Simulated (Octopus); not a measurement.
**CsNa (NaCs): PBE (scalar, in the pseudopotentials, pseudodojo_pbe potentials, pseudopotentials pseudodojo_pbe, grid spacing 0.15 angstrom)**

Aim: the energy change on altering one bond length of CsNa (NaCs) at PBE (scalar, in the pseudopotentials, pseudodojo_pbe potentials, pseudopotentials pseudodojo_pbe, grid spacing 0.15 angstrom), from 2 runs. 

The calculation is run with Octopus 16.4.

5 further runs of the same task are left out: 3 that didn't finish, 2 set aside as unsound or not needed.

## Step 1: Starting point

CsNa: 2 atoms, total charge 0, spin state singlet. SMILES: `[Na][Cs]`. The coordinates come from a PBE0-D4/def2-TZVP relaxation.

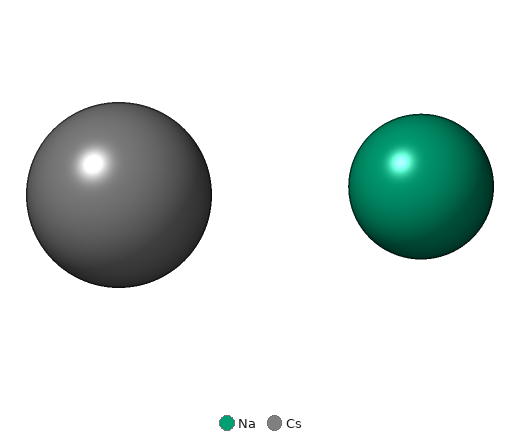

Viewed from a chosen angle; sodium teal, caesium grey.

## Step 2: Energy and gradient at PBE (scalar, in the pseudopotentials, pseudodojo_pbe potentials, pseudopotentials pseudodojo_pbe, grid spacing 0.15 angstrom)

geometry.xyz

```xyz
2

Na     0.000000     0.000000    -1.952450
Cs     0.000000     0.000000     1.952450
```

Launch:

```console
$ OMP_NUM_THREADS=1 octopus > gs.log
```

Standard output:

```text
Version                : 16.4
[... 104 lines left out ...]
** Warning:
[... 32 lines left out ...]
Converged eigenvectors: 0
#  State  Eigenvalue [eV]  Occupation    Error
[... 9 lines left out ...]
Converged eigenvectors: 0
#  State  Eigenvalue [eV]  Occupation    Error
[... 97 lines left out ...]
Converged eigenvectors: 0
#  State  Eigenvalue [eV]  Occupation    Error
[... 9 lines left out ...]
Converged eigenvectors: 8
#  State  Eigenvalue [eV]  Occupation    Error
[... 6 lines left out ...]
Info: SCF converged in   33 iterations
** Warning:
**   Some of the states are not fully converged!
[... 1 line left out ...]
Octopus emitted 2 warnings.
```

Wall time 2.7 min (1 thread of Intel Xeon at 2.50GHz (Skylake/Cascade Lake), shared host); peak memory 0.21 GiB.

## Step 3: The distorted shape

geometry.xyz

```xyz
2

Na     0.000000     0.000000    -2.928700
Cs     0.000000     0.000000     2.928700
```

Launch:

```console
$ OMP_NUM_THREADS=1 octopus > gs.log
```

Standard output:

```text
Version                : 16.4
[... 104 lines left out ...]
** Warning:
[... 32 lines left out ...]
Converged eigenvectors: 0
#  State  Eigenvalue [eV]  Occupation    Error
[... 9 lines left out ...]
Converged eigenvectors: 0
#  State  Eigenvalue [eV]  Occupation    Error
[... 71 lines left out ...]
Converged eigenvectors: 8
#  State  Eigenvalue [eV]  Occupation    Error
[... 9 lines left out ...]
Converged eigenvectors: 8
#  State  Eigenvalue [eV]  Occupation    Error
[... 6 lines left out ...]
Info: SCF converged in   56 iterations
** Warning:
**   Some of the states are not fully converged!
[... 1 line left out ...]
Octopus emitted 2 warnings.
```

Run time: 4.6 min. Hardware: 1 thread of Intel Xeon at 2.50GHz (Skylake/Cascade Lake), shared host; peak memory 0.23 GiB.

## Step 4: Results

Level: PBE (scalar, in the pseudopotentials, pseudodojo_pbe potentials, pseudopotentials pseudodojo_pbe, grid spacing 0.15 angstrom).

| quantity | value |
| --- | --- |
| first shape: total energy | -69.05789 Eh |
| first shape: dipole moment | 4.69 D |
| first shape: HOMO energy | -2.26 eV |
| distorted shape: total energy | -69.03724 Eh |
| distorted shape: dipole moment | 6.27 D |
| distorted shape: HOMO energy | -2.05 eV |
| distorted shape: largest force on an atom | 0.268 eV/Å |
| energy change with the Na1–Cs2 bond stretched from 3.905 to 5.857 Å | 0.562 eV |

In words: With the Na1–Cs2 bond stretched from 3.905 to 5.857 Å the energy rises by 0.56 eV (54.2 kJ/mol). The first shape isn't relaxed at this level, so the change isn't measured from a minimum. A restricted reference can't describe the breaking bond well at this length.
